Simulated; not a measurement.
# TiSi: geometry relaxation (part 1 of 2)

The run: geometry relaxation of TiSi (Cm, 16 atoms in the cell). Method and program: DFT PBEsol, scalar-relativistic, plane waves, PAW, no spin polarisation.

The structure was built on a prototype by a generator; it need not be a known phase. It belongs to a series of runs on one base structure; here: elements placed on the hcp lattice with like neighbours, relaxed further on a centred mesh. Figures and captions count atoms from 1; the log counts them from 0 in places.

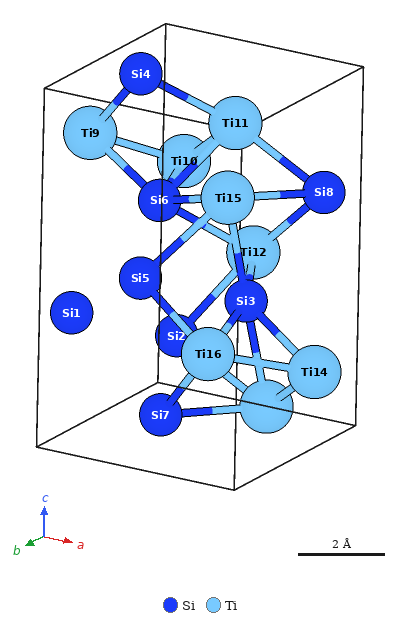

Fig. 1: The structure as given in the input (ball-and-stick view of the reduced cell, seen at an oblique angle; atoms are numbered from 1 in the order of the input). An atom can appear more than once, as a periodic image.

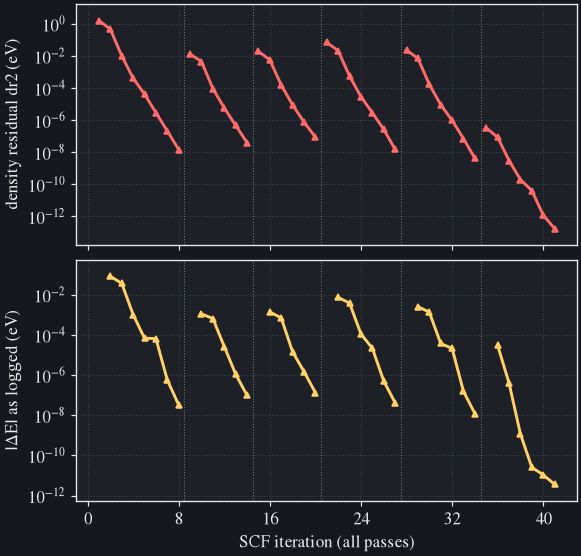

Fig. 2: Convergence of the self-consistent field: density residual dr2 and size of the energy change against the SCF iteration. The dotted lines part the SCF passes of the relaxation: geometry steps, rejected trials and re-solves on a re-selected basis. The 6 passes take 6 to 8 iterations each, 41 in all.

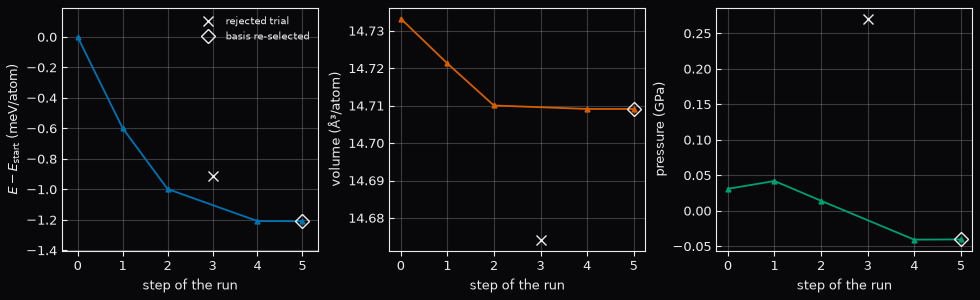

Fig. 3: Progress of the relaxation, step by step (the first geometry is step 0 here and step 1 in the log).

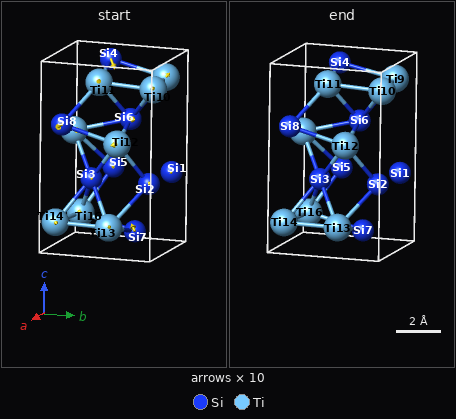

Fig. 4: Before (left) and after (right) the relaxation, at one scale (ball-and-stick view of the reduced cell, seen slightly off an axis). The yellow arrows give the displacements (without the part carried along by the change of the cell), magnified 10 times. Over 4 geometry steps the energy falls by 1.2 meV per atom. The largest force component goes from 0.11 to 0.013 eV/Å. Pressure: 0.03 GPa at the start and −0.04 GPa at the end. The line search rejected the trial step at point 3 (counted from 0) and went back. Si8 moves most relative to the cell: 0.062 Å. Largest moves by element: Si 0.062 Å, Ti 0.038 Å. The volume changes by −0.2 %, with a 5.176 → 5.202 Å (+0.5 %), b 5.176 → 5.201 Å (+0.5 %), c 8.879 → 8.763 Å (−1.3 %), α 92.2° → 91.8°, β 92.2° → 91.8°, γ 96.9° → 96.4°. Among the contacts that change: Si4–Ti10 2.974 → 3.060 Å, Si7–Ti14 2.879 → 2.956 Å, Si5–Ti12 2.781 → 2.740 Å, Si1–Ti16 2.683 → 2.650 Å. The space group stays Cm (No. 8). A last SCF at the same geometry on a re-selected plane-wave basis shifts the energy by next to nothing (0.0 meV per atom). (Atoms are counted from 1 in the order of the input.)

These pictures come from the run below.

### Input file
```yaml
crystal:
  lattice:
    - [1.6407300373, -4.9082665235, 0.0880631441]
    - [3.4304002417, 5.9415331128, -0.1761207682]
    - [-0.1408921988, -0.2440426463, 8.8741010744]
  atoms:
    - { symbol: Si, position: [0.2028148256, 0.1029049249, 0.6321007319] }
    - { symbol: Si, position: [0.7496824831, 0.1417868435, 0.6418889019] }
    - { symbol: Si, position: [0.2965711361, 0.6498002134, 0.6320924846] }
    - { symbol: Si, position: [0.7497075465, 0.670512979, 0.0708363436] }
    - { symbol: Si, position: [0.7496992275, 0.6181779237, 0.6244879857] }
    - { symbol: Si, position: [0.7496350192, 0.3973742, 0.3416996221] }
    - { symbol: Si, position: [0.7496879631, 0.3224069821, 0.9166402572] }
    - { symbol: Si, position: [0.7496763491, 0.8364088253, 0.3311041827] }
    - { symbol: Ti, position: [0.2947525468, 0.1496924986, 0.133672736] }
    - { symbol: Ti, position: [0.7496966471, 0.0992277077, 0.142528027] }
    - { symbol: Ti, position: [0.2046335214, 0.6046415355, 0.1337053606] }
    - { symbol: Ti, position: [0.2102226773, 0.3540992096, 0.4182292103] }
    - { symbol: Ti, position: [0.3136439888, 0.4043421927, 0.8506369941] }
    - { symbol: Ti, position: [0.7497116848, 0.9064485743, 0.8525332217] }
    - { symbol: Ti, position: [0.289129346, 0.8935332307, 0.4182288382] }
    - { symbol: Ti, position: [0.185759681, 0.8403881883, 0.8506543136] }
  symmetry: { detect: false }
basis:
  ecutwfc: 420
kpoints:
  mp_grid: { grid: [5, 4, 3] }
hamiltonian:
  xc: pbesol
scf:
  occupations: { method: gaussian, width: 0.1 }
  lower_state_search: "off"
output:
  forces: true
  stress: true
  eigenvalues: true
relax:
  adjacent_minimum: "off"
  f_tol: 0.04
  max_steps: 25
  cell: { stress_tol: 0.3 }
```

Run as:
```bash
dft run input.yaml --threads 4 --pin off --max-ram 9216MiB --backend cpu --events-out ev --progress --plain --runs-dir out
```

### Log
```
Engine: dft, aarch64-unknown-linux-gnu
Pseudopotentials: kind: paw
Pseudopotential: Si, paw, valence charge 4, recommended cutoff 420 eV (normal), Si.paw
Pseudopotential: Ti, paw, valence charge 12, recommended cutoff 420 eV (normal), Ti.paw
Functional definition: PBEsol
  exchange = pbesol_x
  correlation = pbesol_c
Crystal: 16 atoms, lattice volume = 235.732 Å³
Basis set: ecut = 420 eV, 4631 PW (Γ), exchange–correlation on 72×96×120 points (8 copies of the dense FFT grid, shifted against one another)
Bands: 80, of which v1, the nominal top of the filled ones, is band 64 counted from 1 (63 counted from 0)
Symmetry: 1 space group operations
k-points: 31 of 60 (time reversal used)
Non-local potential: Si, projectors of the file, l = 0: 2, l = 1: 2, l = 2: 2
Non-local potential: Ti, projectors of the file, l = 0: 3, l = 1: 2, l = 2: 3, l = 3: 1
PAW form: soft (Blöchl's): semilocal exchange-correlation on the pseudo side does not see the compensation charge
PAW frozen core: Si, regenerated for the run's functional, and the local potential with it (the file was generated under x = pbe(κ = 0.804, μ = 0.2195149727645171), c = pbe(β = 0.06672455060314922))
PAW frozen core: Ti, regenerated for the run's functional, and the local potential with it (the file was generated under x = pbe(κ = 0.804, μ = 0.2195149727645171), c = pbe(β = 0.06672455060314922))
PAW one-centre angular grid: Si, 110 points (default); XC on 64 Gauss nodes
PAW one-centre angular grid: Ti, 590 points (default); XC on 64 Gauss nodes
Initial density: superposition of atomic densities (neutral atoms: chi_scale 0, normalization atom), corrected by the library's trained network
Initial wavefunctions: pseudopotential atomic-orbital guess
Functional: x = pbesol(κ = 0.804, μ = 0.12345679012345678), c = pbesol(β = 0.046)
SCF iter   1: F=—  HF=-24771.161135 eV  |F-HF|=—  |Δ(HF+E_count)|=         —  Δρ=1.13e-2  dr2=1.63e0  ethr=1.77e-3  ⟨swp⟩=6.5  Hψ=10562  notcnv=0
preconditioner: auto → Kerker (q_TF=auto, 2.464 Å⁻¹)  [metal: Δε(μ)=0.009 eV  Ē_g=5.146 eV  σ=0.100 eV  W_gap=0.05  n_scr=54 (ndim 8)  ℏωp=19.3 eV  f_vac=0.000  D(μ)=10.18/eV (n_scr^D=88)]
SCF iter   2: F=—  HF=-24771.077977 eV  |F-HF|=—  |Δ(HF+E_count)|=   8.32e-2  Δρ=5.41e-3  dr2=4.71e-1  ethr=1.27e-3  ⟨swp⟩=1.1  Hψ=2854  notcnv=0  defer=17
SCF iter   3: F=—  HF=-24771.040680 eV  |F-HF|=—  |Δ(HF+E_count)|=   3.73e-2  Δρ=8.86e-4  dr2=1.02e-2  ethr=3.68e-4  ⟨swp⟩=1.8  Hψ=2350  notcnv=0  defer=126
SCF iter   4: F=—  HF=-24771.039652 eV  |F-HF|=—  |Δ(HF+E_count)|=   1.03e-3  Δρ=3.55e-4  dr2=4.16e-4  ethr=8.01e-6  ⟨swp⟩=2.0  Hψ=3044  notcnv=0  defer=126
SCF iter   5: F=—  HF=-24771.039583 eV  |F-HF|=—  |Δ(HF+E_count)|=   6.88e-5  Δρ=1.10e-4  dr2=4.21e-5  ethr=3.25e-7  ⟨swp⟩=3.0  Hψ=4274  notcnv=0  defer=126
SCF iter   6: F=—  HF=-24771.039649 eV  |F-HF|=—  |Δ(HF+E_count)|=   6.63e-5  Δρ=2.88e-5  dr2=2.95e-6  ethr=3.29e-8  ⟨swp⟩=2.0  Hψ=3020  notcnv=0  defer=222
SCF iter   7: F=—  HF=-24771.039649 eV  |F-HF|=—  |Δ(HF+E_count)|=   5.71e-7  Δρ=8.13e-6  dr2=2.13e-7  ethr=2.30e-9  ⟨swp⟩=2.0  Hψ=3055  notcnv=0  defer=222
SCF iter   8: F=-24771.039649 eV  HF=-24771.039649 eV  |F-HF|=1.12e-8  |Δ(HF+E_count)|=   3.27e-8  Δρ=2.21e-6  dr2=1.48e-8  ethr=7.81e-11  ⟨swp⟩=12.0  Hψ=10273  notcnv=0
SCF 1 converged in 8 iterations: F = -24771.039649 eV  dr2 = 1.48e-8
  greatest PAW one-centre occupation: 0.999 electrons in one spin orbital (limit 2), on the Ti atom at site 9 (counted from 0), in its partial waves of l = 0
relax step   1: F+E_penalty+E_count = -24771.03964863 eV  Δ(F+E_penalty+E_count) = +0.000e0 eV  max|allowed force component| = 1.094e-1 eV/Å  Δτ_max = 0.0000 Å  P = +0.031 GPa  Ω = 235.732 Å³  (8 SCF iters, dr2 threshold 1.00e-7 eV, accepted)
Crystal: 16 atoms, lattice volume = 235.541 Å³
Basis set: ecut = 420 eV, 4615 PW (Γ), exchange–correlation on 72×96×120 points (8 copies of the dense FFT grid, shifted against one another)
Initial density: handed on by an earlier stage of this run
Initial wavefunctions: those handed on with the density
iter 1 solved again at ethr=1.02e-5 eV; its pass at ethr=3.10e-3 eV (dr2=1.30e-2 eV) is discarded
SCF iter   1: F=—  HF=-24771.050977 eV  |F-HF|=—  |Δ(HF+E_count)|=         —  Δρ=1.48e-3  dr2=1.35e-2  ethr=1.02e-5  ⟨swp⟩=2.7  Hψ=10984  notcnv=0
preconditioner: auto → Kerker (q_TF=auto, 2.465 Å⁻¹)  [metal: Δε(μ)=0.008 eV  Ē_g=5.149 eV  σ=0.100 eV  W_gap=0.04  n_scr=54 (ndim 8)  ℏωp=19.4 eV  f_vac=0.000  D(μ)=10.33/eV (n_scr^D=88)]
SCF iter   2: F=—  HF=-24771.049844 eV  |F-HF|=—  |Δ(HF+E_count)|=   1.13e-3  Δρ=8.12e-4  dr2=4.52e-3  ethr=1.02e-5  ⟨swp⟩=1.0  Hψ=2480  notcnv=0
SCF iter   3: F=—  HF=-24771.049189 eV  |F-HF|=—  |Δ(HF+E_count)|=   6.55e-4  Δρ=1.20e-4  dr2=9.35e-5  ethr=3.53e-6  ⟨swp⟩=2.4  Hψ=3205  notcnv=0
SCF iter   4: F=—  HF=-24771.049216 eV  |F-HF|=—  |Δ(HF+E_count)|=   2.66e-5  Δρ=4.34e-5  dr2=5.78e-6  ethr=7.30e-8  ⟨swp⟩=2.0  Hψ=3172  notcnv=0
iter 5 did not close the SCF: its close was put off for the readings that it lacked (scf_convergence_deferred on its scf_iter line)
SCF iter   5: F=-24771.049214 eV  HF=-24771.049215 eV  |F-HF|=3.54e-7  |Δ(HF+E_count)|=   1.11e-6  Δρ=1.34e-5  dr2=4.77e-7  ethr=4.51e-9  ⟨swp⟩=2.2  Hψ=3518  notcnv=0
SCF iter   6: F=-24771.049214 eV  HF=-24771.049214 eV  |F-HF|=3.17e-8  |Δ(HF+E_count)|=   9.85e-8  Δρ=3.21e-6  dr2=3.98e-8  ethr=3.72e-10  ⟨swp⟩=5.0  Hψ=10250  notcnv=0
SCF 2 converged in 6 iterations: F = -24771.049214 eV  dr2 = 3.98e-8
relax step   2: F+E_penalty+E_count = -24771.04921441 eV  Δ(F+E_penalty+E_count) = -9.566e-3 eV  max|allowed force component| = 6.111e-2 eV/Å  Δτ_max = 0.0180 Å  P = +0.042 GPa  Ω = 235.541 Å³  energy of the carried Pulay correction = +3.053e-5 eV  (6 SCF iters, dr2 threshold 7.49e-7 eV, accepted)
Crystal: 16 atoms, lattice volume = 235.361 Å³
Basis set: ecut = 420 eV, 4623 PW (Γ), exchange–correlation on 72×96×120 points (8 copies of the dense FFT grid, shifted against one another)
iter 1 solved again at ethr=1.52e-5 eV; its pass at ethr=3.10e-3 eV (dr2=1.95e-2 eV) is discarded
SCF iter   1: F=—  HF=-24771.057702 eV  |F-HF|=—  |Δ(HF+E_count)|=         —  Δρ=1.81e-3  dr2=1.96e-2  ethr=1.52e-5  ⟨swp⟩=1.7  Hψ=11547  notcnv=0
preconditioner: auto → Kerker (q_TF=auto, 2.465 Å⁻¹)  [metal: Δε(μ)=0.014 eV  Ē_g=5.154 eV  σ=0.100 eV  W_gap=0.08  n_scr=54 (ndim 8)  ℏωp=19.4 eV  f_vac=0.000  D(μ)=10.02/eV (n_scr^D=84)]
SCF iter   2: F=—  HF=-24771.056295 eV  |F-HF|=—  |Δ(HF+E_count)|=   1.41e-3  Δρ=9.43e-4  dr2=5.79e-3  ethr=1.52e-5  ⟨swp⟩=1.0  Hψ=2480  notcnv=0
SCF iter   3: F=—  HF=-24771.055591 eV  |F-HF|=—  |Δ(HF+E_count)|=   7.03e-4  Δρ=1.56e-4  dr2=1.55e-4  ethr=4.52e-6  ⟨swp⟩=1.0  Hψ=2481  notcnv=0
SCF iter   4: F=—  HF=-24771.055606 eV  |F-HF|=—  |Δ(HF+E_count)|=   1.44e-5  Δρ=5.42e-5  dr2=8.87e-6  ethr=1.21e-7  ⟨swp⟩=2.0  Hψ=3274  notcnv=0
SCF iter   5: F=—  HF=-24771.055604 eV  |F-HF|=—  |Δ(HF+E_count)|=   1.50e-6  Δρ=1.60e-5  dr2=7.68e-7  ethr=6.93e-9  ⟨swp⟩=2.1  Hψ=3476  notcnv=0
SCF iter   6: F=-24771.055604 eV  HF=-24771.055604 eV  |F-HF|=7.51e-8  |Δ(HF+E_count)|=   1.34e-7  Δρ=4.81e-6  dr2=8.70e-8  ethr=1.82e-10  ⟨swp⟩=7.8  Hψ=10059  notcnv=0
SCF 3 converged in 6 iterations: F = -24771.055604 eV  dr2 = 8.70e-8
relax step   3: F+E_penalty+E_count = -24771.05560399 eV  Δ(F+E_penalty+E_count) = -6.390e-3 eV  max|allowed force component| = 5.655e-2 eV/Å  Δτ_max = 0.0256 Å  P = +0.014 GPa  Ω = 235.361 Å³  energy of the carried Pulay correction = +5.917e-5 eV  (6 SCF iters, dr2 threshold 2.33e-7 eV, accepted)
Crystal: 16 atoms, lattice volume = 234.787 Å³
Basis set: ecut = 420 eV, 4597 PW (Γ), exchange–correlation on 72×96×120 points (8 copies of the dense FFT grid, shifted against one another)
iter 1 solved again at ethr=5.63e-5 eV; its pass at ethr=3.10e-3 eV (dr2=7.21e-2 eV) is discarded
SCF iter   1: F=—  HF=-24771.065661 eV  |F-HF|=—  |Δ(HF+E_count)|=         —  Δρ=3.75e-3  dr2=7.09e-2  ethr=5.63e-5  ⟨swp⟩=1.0  Hψ=11705  notcnv=0
preconditioner: auto → Kerker (q_TF=auto, 2.466 Å⁻¹)  [metal: Δε(μ)=0.009 eV  Ē_g=5.168 eV  σ=0.100 eV  W_gap=0.05  n_scr=54 (ndim 8)  ℏωp=19.4 eV  f_vac=0.000  D(μ)=9.68/eV (n_scr^D=82)]
SCF iter   2: F=—  HF=-24771.058201 eV  |F-HF|=—  |Δ(HF+E_count)|=   7.46e-3  Δρ=1.95e-3  dr2=2.13e-2  ethr=5.54e-5  ⟨swp⟩=1.0  Hψ=2480  notcnv=0
SCF iter   3: F=—  HF=-24771.054332 eV  |F-HF|=—  |Δ(HF+E_count)|=   3.87e-3  Δρ=3.02e-4  dr2=5.67e-4  ethr=1.66e-5  ⟨swp⟩=2.0  Hψ=3215  notcnv=0
SCF iter   4: F=—  HF=-24771.054219 eV  |F-HF|=—  |Δ(HF+E_count)|=   1.12e-4  Δρ=9.92e-5  dr2=2.91e-5  ethr=4.43e-7  ⟨swp⟩=2.0  Hψ=3423  notcnv=0
SCF iter   5: F=—  HF=-24771.054241 eV  |F-HF|=—  |Δ(HF+E_count)|=   2.18e-5  Δρ=3.01e-5  dr2=2.93e-6  ethr=2.27e-8  ⟨swp⟩=2.0  Hψ=3239  notcnv=0
SCF iter   6: F=—  HF=-24771.054241 eV  |F-HF|=—  |Δ(HF+E_count)|=   5.09e-7  Δρ=8.55e-6  dr2=2.68e-7  ethr=2.29e-9  ⟨swp⟩=2.0  Hψ=4226  notcnv=0
SCF iter   7: F=-24771.054241 eV  HF=-24771.054241 eV  |F-HF|=1.22e-8  |Δ(HF+E_count)|=   4.20e-8  Δρ=2.16e-6  dr2=1.51e-8  ethr=1.56e-10  ⟨swp⟩=7.7  Hψ=9712  notcnv=0
SCF 4 converged in 7 iterations: F = -24771.054241 eV  dr2 = 1.51e-8
relax step   4: F+E_penalty+E_count = -24771.05424053 eV  Δ(F+E_penalty+E_count) = +1.363e-3 eV  max|allowed force component| = 8.239e-2 eV/Å  Δτ_max = 0.0466 Å  P = +0.271 GPa  Ω = 234.787 Å³  energy of the carried Pulay correction = +1.507e-4 eV  (7 SCF iters, dr2 threshold 2.00e-7 eV, rejected (line search))
Crystal: 16 atoms, lattice volume = 235.346 Å³
iter 1 solved again at ethr=1.77e-5 eV; its pass at ethr=3.10e-3 eV (dr2=2.26e-2 eV) is discarded
SCF iter   1: F=—  HF=-24771.062947 eV  |F-HF|=—  |Δ(HF+E_count)|=         —  Δρ=2.19e-3  dr2=2.32e-2  ethr=1.77e-5  ⟨swp⟩=1.1  Hψ=11396  notcnv=0
preconditioner: auto → Kerker (q_TF=auto, 2.465 Å⁻¹)  [metal: Δε(μ)=0.009 eV  Ē_g=5.161 eV  σ=0.100 eV  W_gap=0.05  n_scr=54 (ndim 8)  ℏωp=19.4 eV  f_vac=0.000  D(μ)=9.81/eV (n_scr^D=82)]
SCF iter   2: F=—  HF=-24771.060362 eV  |F-HF|=—  |Δ(HF+E_count)|=   2.58e-3  Δρ=1.15e-3  dr2=7.18e-3  ethr=1.77e-5  ⟨swp⟩=1.0  Hψ=2480  notcnv=0
SCF iter   3: F=—  HF=-24771.058989 eV  |F-HF|=—  |Δ(HF+E_count)|=   1.37e-3  Δρ=1.70e-4  dr2=1.71e-4  ethr=5.61e-6  ⟨swp⟩=2.0  Hψ=3281  notcnv=0
SCF iter   4: F=—  HF=-24771.058951 eV  |F-HF|=—  |Δ(HF+E_count)|=   3.79e-5  Δρ=5.63e-5  dr2=9.21e-6  ethr=1.34e-7  ⟨swp⟩=2.0  Hψ=3439  notcnv=0
SCF iter   5: F=—  HF=-24771.058972 eV  |F-HF|=—  |Δ(HF+E_count)|=   2.14e-5  Δρ=1.71e-5  dr2=9.87e-7  ethr=7.20e-9  ⟨swp⟩=2.0  Hψ=3317  notcnv=0
SCF iter   6: F=—  HF=-24771.058972 eV  |F-HF|=—  |Δ(HF+E_count)|=   1.56e-7  Δρ=4.54e-6  dr2=7.09e-8  ethr=7.71e-10  ⟨swp⟩=2.3  Hψ=3560  notcnv=0
SCF iter   7: F=-24771.058972 eV  HF=-24771.058972 eV  |F-HF|=3.40e-9  |Δ(HF+E_count)|=   1.22e-8  Δρ=1.14e-6  dr2=4.18e-9  ethr=4.50e-12  ⟨swp⟩=7.6  Hψ=10239  notcnv=0
SCF 5 converged in 7 iterations: F = -24771.058972 eV  dr2 = 4.18e-9
relax step   5: F+E_penalty+E_count = -24771.05897209 eV  Δ(F+E_penalty+E_count) = -3.368e-3 eV  max|allowed force component| = 1.334e-2 eV/Å  Δτ_max = 0.0226 Å  P = -0.041 GPa  Ω = 235.346 Å³  energy of the carried Pulay correction = +6.155e-5 eV  (7 SCF iters, accepted)
Initial wavefunctions: pseudopotential atomic-orbital guess (no wavefunctions were taken with the density)
iter 1 solved again at ethr=1.77e-6 eV; its pass at ethr=3.10e-3 eV (dr2=2.26e-3 eV) is discarded
```

Run time: the PBEsol cell relaxation behind this (16 atoms in its input) took 1.9 min of wall time on 4 threads of Arm Neoverse V2, with a peak memory of 1 GiB. The host was shared, so the time is rough. The program was a development build.
